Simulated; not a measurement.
A series of calculations on BH4OBr

**1. Relaxation**

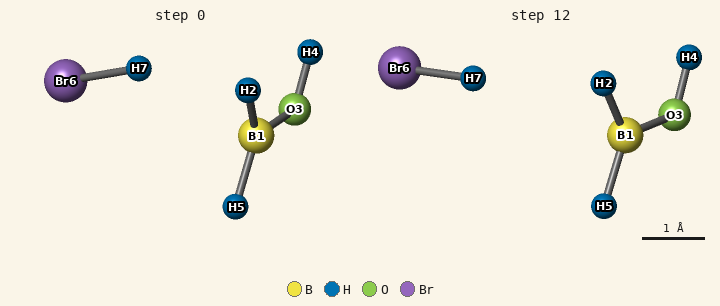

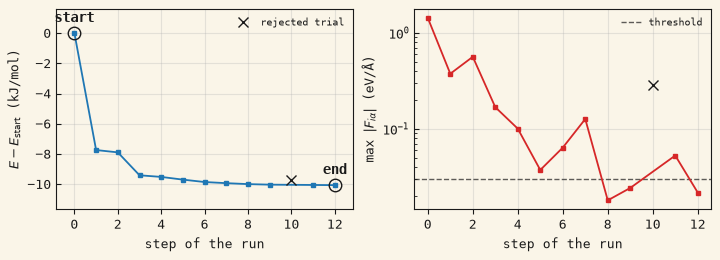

First and last geometry of a relaxation of BH$_{4}$OBr, with the history of the run. The picture is a ball-and-stick view, seen at a tilt.

The run was meant to prepare an end point of a later path (reaction) calculation, from a guessed geometry; whether the relaxed structure still is that end point isn't judged here.

Level of theory: RKS PBE0/def2-SVP. Settings: no spin polarisation; force threshold 0.03 eV/Å; at most 50 steps.

Q: Did the run converge, and what did it change?

A: It converged. Br6 moves most after the best rigid fit: 0.52 Å. By element the largest moves are Br 0.52 Å, H 0.46 Å, O 0.34 Å, B 0.16 Å. Among the contacts that change: Br6–H7 1.502 → 1.426 Å, B1–H2 1.205 → 1.219 Å. Over 11 accepted moves (12 points after the start) the energy falls by 10.1 kJ/mol. Largest force component: 1.4 eV/Å at the start, 0.022 eV/Å at the end. The line search rejected the trial step at point 10 of the run, counted from 0. The forces were under the threshold at step 8 (counted from 0), but the run went on from there. The run took 21 s on 1 thread of Intel(R) Xeon(R) 6975P-C (Granite Rapids), with other jobs on the host, peak memory 0.16 GiB.

**2. Relaxation**

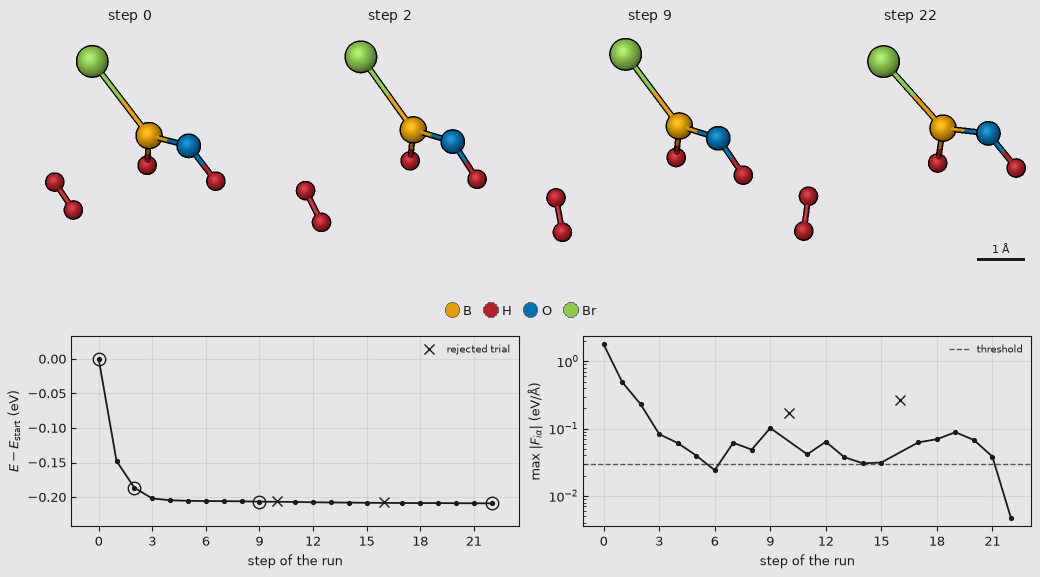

Frames of a relaxation of BH₄OBr, marked on the history of the run. A ball-and-stick model, seen at a tilt.

The run was meant to prepare an end point of a later path (reaction) calculation, from a guessed geometry; whether the relaxed structure still is that end point isn't judged here.

Computed with an electronic-structure code, RKS PBE0/def2-SVP. (no spin polarisation; force threshold 0.03 eV/Å; at most 50 steps)

Q: What happens along the run?

A: The atom that moves furthest after the best rigid fit is an H atom (1.16 Å). Largest moves by element: H 1.16 Å, O 0.51 Å, B 0.34 Å, Br 0.24 Å. Near-neighbour distances that change, for instance: B–Br 2.001 → 1.916 Å, H–H 0.718 → 0.761 Å, B–O 1.334 → 1.339 Å. Over 20 accepted moves (22 points after the start) the energy falls by 0.209 eV. The largest force component goes from 1.8 to 0.0047 eV/Å. The line search rejected the trial steps at points 10, 16 of the run, counted from 0. The forces were under the threshold at step 6 (counted from 0), but the run went on from there. Cost: 37 s on 1 thread of Intel(R) Xeon(R) 6975P-C (Granite Rapids), on a shared host, peak memory 0.16 GiB. From step 0 to 2: an H atom moves most (0.38 Å), energy −0.186 eV. From step 2 to 9: an H atom moves most (0.47 Å), energy −0.020 eV. From step 9 to 22: an H atom moves most (0.37 Å), energy −0.002 eV.

| step | E − E(0), eV | largest force component, eV/Å | note |
| --- | --- | --- | --- |
| 0 | 0.0000 | 1.7869 |  |
| 1 | -0.1478 | 0.4932 |  |
| 2 | -0.1864 | 0.2305 |  |
| 3 | -0.2019 | 0.0829 |  |
| 4 | -0.2045 | 0.0613 |  |
| 5 | -0.2054 | 0.0399 |  |
| 6 | -0.2057 | 0.0241 |  |
| 7 | -0.2058 | 0.0618 |  |
| 8 | -0.2060 | 0.0489 |  |
| 9 | -0.2066 | 0.1023 |  |
| 10 | -0.2062 | 0.1736 | rejected |
| 11 | -0.2070 | 0.0416 |  |
| 12 | -0.2075 | 0.0639 |  |
| 13 | -0.2077 | 0.0378 |  |
| 14 | -0.2080 | 0.0306 |  |
| 15 | -0.2082 | 0.0314 |  |
| 16 | -0.2072 | 0.2630 | rejected |
| 17 | -0.2085 | 0.0626 |  |
| 18 | -0.2086 | 0.0697 |  |
| 19 | -0.2086 | 0.0886 |  |
| 20 | -0.2088 | 0.0681 |  |
| 21 | -0.2089 | 0.0385 |  |
| 22 | -0.2090 | 0.0047 |  |

Limits of the set-up: the start holds two separate molecules, 2.4 Å apart at their closest, whose relative position is a soft coordinate and is computed without a dispersion correction.

**3. Path**

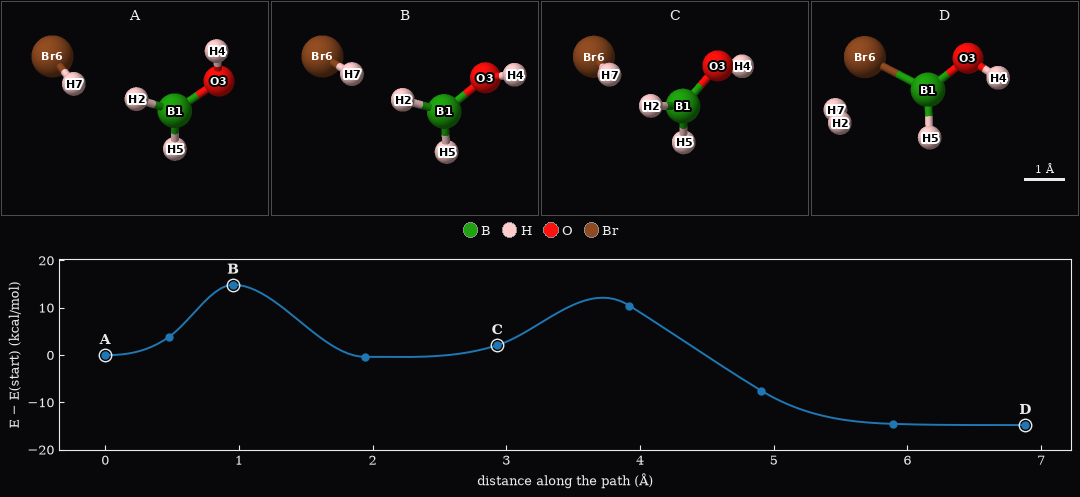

A search for the minimum-energy path of BH$_{4}$OBr by the nudged elastic band. Images are numbered from 0 (start) to 8 (end). Frames A to D are images 0, 2, 4, 8. A ball-and-stick model, seen at a tilt.

All numbers below come from RKS PBE0/def2-SVP. Settings: 7 movable images; climbing image; force threshold 0.03 eV/Å; iteration limit 60; starting path through a guess of the saddle point.

Q: What happens along the path, and what is the barrier?

A: The energy climbs by 14.9 kcal/mol to image 2 and then falls by 29.7 kcal/mol, so the end point sits at −14.8 kcal/mol. The profile has 2 maxima (images 2, 5) with a dip at image 3 (−0.4 kcal/mol), so the process runs in steps. The path has more than one stage, and so few images may leave a stage unresolved. Breaking: B1–H2 (1.22 → 1.22 at the top → 3.81 Å), Br6–H7 (1.43 → 1.43 at the top → 3.35 Å). Forming: B1–Br6 (3.83 → 3.81 at the top → 1.92 Å), H2–H7 (2.12 → 1.89 at the top → 0.76 Å). The band converged in 30 iterations. The largest component of the band force went from 9.7 to 0.0094 eV/Å. The climbing image converged on the top of the path. Its vibrational analysis gives one imaginary mode (907i cm⁻¹), as a transition state must have.

Cost: 5.2 min on 1 thread of Intel(R) Xeon(R) 6975P-C (Granite Rapids), on a shared host, peak memory 0.19 GiB.
